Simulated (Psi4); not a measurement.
# SiN$_{2}$H$_{4}$: single-point calculation (part 1 of 2)

SiN$_{2}$H$_{4}$ (Si(NH2)2), SMILES N[Si]N, computed with DLPNO-CCSD(T)/6-31G, RHF (Psi4 1.11).

The geometry comes from this level: GFN2-xTB.

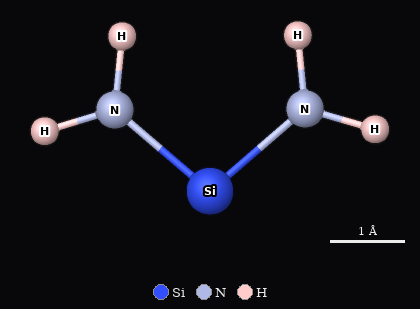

*The input geometry (ball-and-stick view, seen on its broad side).*

### Key numbers

| quantity | value |
| --- | --- |
| outcome | converged |
| total energy | −400.401362 hartree |
| SCF energy | −400.105058 hartree |
| MP2 energy | −400.371638 hartree |
| CCSD energy | −400.395203 hartree |
| correlation energy | −0.296304 hartree |
| (T) correction | −0.006160 hartree |
| basis functions | 39 |
| T1 diagnostic | 0.017 |
| HOMO of the SCF reference | −8.83 eV |
| LUMO of the SCF reference | 2.92 eV |
| hardware | 1 thread of Intel Xeon (Granite Rapids), 192 GiB of memory available, shared host |
| wall time | 7.8 s |
| peak memory | 0.23 GiB |

### Input file (h4n2si.py)
```python
import psi4

psi4.set_memory(1600000000)
psi4.set_num_threads(1)
psi4.set_output_file('run.log', False)

with open('h4n2si.xyz') as f:
    atoms = ''.join(f.readlines()[2:])
m = psi4.geometry('0 1\n' + atoms + 'symmetry c1')

psi4.set_options(dict(scf_type='df', freeze_core=True, pno_convergence='normal'))

E, wfn = psi4.energy('dlpno-ccsd(t)/6-31G', return_wfn=True)
print(f'dlpno-ccsd(t)/6-31G energy: {E:.10f} Eh')
for k, v in sorted(psi4.core.scalar_variables().items()):
    print(f'{k:45s} {v:18.10f}')
```

### File h4n2si.xyz
```
7
H4N2Si
Si     0.009630     0.880650    -0.762080
N      1.303790     0.016250    -0.035980
H      2.268610     0.210470    -0.236220
H      1.196400    -0.748430     0.617520
N     -1.302450     0.053850    -0.024690
H     -2.263120     0.292130    -0.197200
H     -1.212860    -0.704930     0.638650
```

Launch command:
```bash
python h4n2si.py
```

### What the program printed
```
h
    h
    h

    -----------------------------------------------------------------------

    Memory:     1.5 GiB
    Threads:    1
                ecpint, einsums, f̶o̶r̶t̶e̶, gauxc, gcp, g̶d̶m̶a̶, geometric, g̶p̶u̶_̶d̶f̶c̶c̶,
                i̶n̶t̶e̶g̶r̶a̶t̶o̶r̶x̶x̶, i̶p̶i̶, libefp, m̶d̶i̶, m̶p̶2̶d̶, m̶r̶c̶c̶, ooo,
                o̶p̶e̶n̶f̶e̶r̶m̶i̶o̶n̶p̶s̶i̶4̶, pcmsolver, p̶s̶i̶4̶f̶o̶c̶k̶c̶i̶, p̶s̶i̶x̶a̶s̶,
                p̶y̶e̶i̶n̶s̶u̶m̶s̶, r̶e̶s̶p̶, s̶i̶m̶i̶n̶t̶, s̶n̶s̶m̶p̶2̶,
                v̶2̶r̶d̶m̶_̶c̶a̶s̶s̶c̶f̶

   => Loading Basis Set <=

    Name: 6-31G
    Role: ORBITAL
    Keyword: BASIS

         ---------------------------------------------------------
                                   SCF
                              RHF Reference
                        1 Threads,   1525 MiB Core
         ---------------------------------------------------------

  ==> Geometry <==

    Molecular point group: c1
    Full point group: C1

    Geometry (in Angstrom), charge = 0, multiplicity = 1:

       Center              X                  Y                   Z               Mass
    ------------   -----------------  -----------------  -----------------  -----------------
         SI           0.005012338271     0.469726846215    -0.406481283116    27.976926534650
         N            1.299172338271    -0.394673153785     0.319618716884    14.003074004430
         H            2.263992338271    -0.200453153785     0.119378716884     1.007825032230
         H            1.191782338271    -1.159353153785     0.973118716884     1.007825032230
         N           -1.307067661729    -0.357073153785     0.330908716884    14.003074004430
         H           -2.267737661729    -0.118793153785     0.158398716884     1.007825032230
         H           -1.217477661729    -1.115853153785     0.994248716884     1.007825032230

  Running in c1 symmetry.

  Rotational constants: A =      0.75371  B =      0.27705  C =      0.20258 [cm^-1]
  Rotational constants: A =  22595.72289  B =   8305.65731  C =   6073.31493 [MHz]
  Nuclear repulsion =  103.309387026185647

  Charge       = 0
  Multiplicity = 1
  Electrons    = 32
  Nalpha       = 16
  Nbeta        = 16

  ==> Algorithm <==

  SCF Algorithm Type is DF.
  DIIS enabled.
  MOM disabled.
  Fractional occupation disabled.
  Guess Type is SAD.
  Energy threshold   = 1.00e-08
  Density threshold  = 1.00e-08
  Integral threshold = 1.00e-12

  ==> Primary Basis <==

  Basis Set: 6-31G
    Blend: 6-31G
    Number of shells: 25
    Number of basis functions: 39
    Number of Cartesian functions: 39
    Spherical Harmonics?: false
    Max angular momentum: 1

   => Loading Basis Set <=

    Name: (6-31G AUX)
    Role: JKFIT
    Keyword: DF_BASIS_SCF

  ==> Integral Setup <==

  DFHelper Memory: AOs need 0.006 GiB; user supplied 1.118 GiB.
  SCF_SUBTYPE=INCORE selected. In-core MEM_DF algorithm will be used.
  Using in-core AOs.

  ==> MemDFJK: Density-Fitted J/K Matrices <==

    J tasked:                   Yes
    K tasked:                   Yes
    wK tasked:                   No
    Memory [MiB]:              1144
    Algorithm:                 Core
    Schwarz Cutoff:           1E-12
    Mask sparsity (%):       0.3945
    Fitting Condition:        1E-10

   => Auxiliary Basis Set <=

  Basis Set: (6-31G AUX)
    Blend: CC-PVDZ-JKFIT
    Number of shells: 120
    Number of basis functions: 392
    Number of Cartesian functions: 392
    Spherical Harmonics?: false
    Max angular momentum: 3

  Minimum eigenvalue in the overlap matrix is 4.2219432602E-02.
  Reciprocal condition number of the overlap matrix is 9.5349691763E-03.
    Using symmetric orthogonalization.

  ==> Pre-Iterations <==

  SCF Guess: Superposition of Atomic Densities via on-the-fly atomic UHF (no occupation information).

   -------------------------
    Irrep   Nso     Nmo
   -------------------------
     A         39      39
   -------------------------
    Total      39      39
   -------------------------

  ==> Iterations <==

                           Total Energy        Delta E     RMS |[F,P]|

   @DF-RHF iter SAD:  -399.32109493341022   -3.99321e+02   0.00000e+00
   @DF-RHF iter   1:  -399.97889281246700   -6.57798e-01   1.31369e-02 ADIIS/DIIS
   @DF-RHF iter   2:  -400.07038155319805   -9.14887e-02   7.19800e-03 ADIIS/DIIS
   @DF-RHF iter   3:  -400.10432945881922   -3.39479e-02   8.55820e-04 ADIIS/DIIS
   @DF-RHF iter   4:  -400.10504738532865   -7.17927e-04   9.06982e-05 DIIS
   @DF-RHF iter   5:  -400.10505798117424   -1.05958e-05   1.53250e-05 DIIS
   @DF-RHF iter   6:  -400.10505843434174   -4.53168e-07   3.17013e-06 DIIS
   @DF-RHF iter   7:  -400.10505845985307   -2.55113e-08   7.72611e-07 DIIS
   @DF-RHF iter   8:  -400.10505846130741   -1.45434e-09   1.56279e-07 DIIS
   @DF-RHF iter   9:  -400.10505846134407   -3.66640e-11   6.62026e-08 DIIS
   @DF-RHF iter  10:  -400.10505846135339   -9.32232e-12   1.10053e-08 DIIS
   @DF-RHF iter  11:  -400.10505846135356   -1.70530e-13   1.38477e-09 DIIS
  Energy and wave function converged.

  ==> Post-Iterations <==

    Orbital Energies [Eh]
    ---------------------

    Doubly Occupied:

       1A    -68.788669     2A    -15.537132     3A    -15.537056
       4A     -6.144427     5A     -4.247283     6A     -4.246514
       7A     -4.245238     8A     -1.151075     9A     -1.111734
      10A     -0.701811    11A     -0.670352    12A     -0.639358
      13A     -0.555061    14A     -0.446685    15A     -0.387656
      16A     -0.324506

    Virtual:

      17A      0.107366    18A      0.163718    19A      0.202540
      20A      0.269433    21A      0.271372    22A      0.315178
      23A      0.331727    24A      0.367077    25A      0.414135
      26A      0.579809    27A      0.584030    28A      0.862602
      29A      0.994998    30A      1.005604    31A      1.038174
      32A      1.085065    33A      1.222090    34A      1.236398
      35A      1.237963    36A      1.261814    37A      1.405684
      38A      1.486698    39A      1.500767

    Final Occupation by Irrep:
              A
    DOCC [    16 ]
    NA   [    16 ]
    NB   [    16 ]

  @DF-RHF Final Energy:  -400.10505846135356

   => Energetics <=

    Nuclear Repulsion Energy =            103.3093870261856466
    One-Electron Energy =                -757.3597770751123335
    Two-Electron Energy =                 253.9453315875731505
    Total Energy =                       -400.1050584613535648

Computation Completed

Properties will be evaluated at   0.000000,   0.000000,   0.000000 [a0]

Properties computed using the SCF density matrix

 Multipole Moments:

 ------------------------------------------------------------------------------------
     Multipole            Electronic (a.u.)      Nuclear  (a.u.)        Total (a.u.)
 ------------------------------------------------------------------------------------

 L = 1.  Multiply by 2.5417464519 to convert [e a0] to [Debye]
 Dipole X            :          0.0197079           -0.0274675           -0.0077596
 Dipole Y            :          1.7615438           -2.4197960           -0.6582522
 Dipole Z            :         -1.5246925            2.0940035            0.5693111
 Magnitude           :                                                    0.8703283

 ------------------------------------------------------------------------------------

	total time  =          0 seconds =       0.00 minutes

  //>>>>>>>>>>>>>>>>>>>>>>>>>>>>>>>>>>>//
  //           DLPNO-CCSD(T)           //
  //<<<<<<<<<<<<<<<<<<<<<<<<<<<<<<<<<<<//

   => Loading Basis Set <=

    Name: (6-31G AUX)
    Role: RIFIT
    Keyword: DF_BASIS_CC

   --------------------------------------------
                    DLPNO-CCSD
   --------------------------------------------

  DLPNO convergence set to NORMAL.

  Detailed DLPNO thresholds and cutoffs:
    T_CUT_PNO        = 3.3300e-07
    T_DIAG_SCALE     = 3.0000e-02
    T_CORE_SCALE     = 1.0000e-02
    T_CUT_TRACE      = 9.9000e-01
    T_CUT_ENERGY     = 9.9000e-01
    T_CUT_PAIRS      = 1.0000e-04
    T_CUT_PAIRS_MP2  = 1.0000e-06
    T_CUT_PRE        = 1.0000e-06
    T_CUT_DO_PRE     = 3.0000e-02
    T_CUT_MKN        = 1.0000e-03
    T_CUT_PNO_MP2    = 3.3300e-09
    T_CUT_TRACE_MP2  = 9.9900e-01
    T_CUT_ENERGY_MP2 = 9.9700e-01
    T_CUT_DO         = 1.0000e-02
    T_CUT_DO_IJ      = 1.0000e-05
    T_CUT_DO_UV      = 1.0000e-05
    T_CUT_CLMO       = 1.0000e-04
    T_CUT_CPAO       = 1.0000e-04
    S_CUT            = 1.0000e-08
    F_CUT            = 1.0000e-05
    INTS_TOL (AO)    = 1.0000e-10
    MIN_PNOS         =      5

  ==> Basis Set Information <==

   ----------------------------------------------
      NBF   NFRZC   NACT   NDOCC   NVIR   NAUX
   ----------------------------------------------
       39      7      9      16      23    244
   ----------------------------------------------

  ==> Boys Localizer <==

    Convergence =   1.000E-12
    Maxiter     =        1000

    Iteration                   Metric       Residual
    @Boys    0   1.0857358439712822E+01              -
    @Boys    1   6.2849775248919102E+01   4.788680E+00
    @Boys    2   6.8581338254750349E+01   9.119465E-02
    @Boys    3   6.9840302247909364E+01   1.835724E-02
    @Boys    4   6.9846447937765674E+01   8.799632E-05
    @Boys    5   6.9846607864354269E+01   2.289688E-06
    @Boys    6   6.9846632418631714E+01   3.515457E-07
    @Boys    7   6.9846635437978236E+01   4.322823E-08
    @Boys    8   6.9846635912442679E+01   6.792946E-09
    @Boys    9   6.9846636019151262E+01   1.527756E-09
    @Boys   10   6.9846636034011581E+01   2.127564E-10
    @Boys   11   6.9846636036083339E+01   2.966153E-11
    @Boys   12   6.9846636036591207E+01   7.271181E-12
    @Boys   13   6.9846636036729436E+01   1.979036E-12
    @Boys   14   6.9846636036748393E+01   2.714129E-13

    Boys Localizer converged.

  ==> Crude Prescreening (Determines Semicanonical-MP2 Pairs) <==

    T_CUT_MKN set to 1.000e-01
    T_CUT_DO  set to 2.000e-02

  ==> Forming Local MO Domains <==

    Auxiliary BFs per Local MO:
      Average =   64 AUX BFs (1 atoms)
      Min     =   56 AUX BFs (1 atoms)
      Max     =   76 AUX BFs (2 atoms)

    Projected AOs per Local MO:
      Average =   35 PAOs (5 atoms)
      Min     =   35 PAOs (5 atoms)
      Max     =   37 PAOs (6 atoms)

    Local MOs per Local MO:
      Average =    9 LMOs
      Min     =    9 LMOs
      Max     =    9 LMOs

    Screened 0 of 81 LMO pairs (0.00 %)
             0 pairs met overlap criteria
             9 pairs met energy criteria

    Screened LMO pair energy =  0.000000000000

  ==> Merging LMO Domains into LMO Pair Domains <==

    Auxiliary BFs per Local MO pair:
      Average =  105 AUX BFs (2 atoms)
      Min     =   56 AUX BFs (1 atoms)
      Max     =  146 AUX BFs (4 atoms)

    Local MOs per Local MO pair:
      Average =    9 LMOs
      Min     =    9 LMOs
      Max     =    9 LMOs

    Projected AOs per Local MO pair:
      Average =   37 PAOs (6 atoms)
      Min     =   35 PAOs (5 atoms)
      Max     =   39 PAOs (7 atoms)

  ==> Transforming 3-Index Integrals to LMO/PAO basis <==

  ==> Initial semi-canonical MP2 prescreening of pairs <==
```
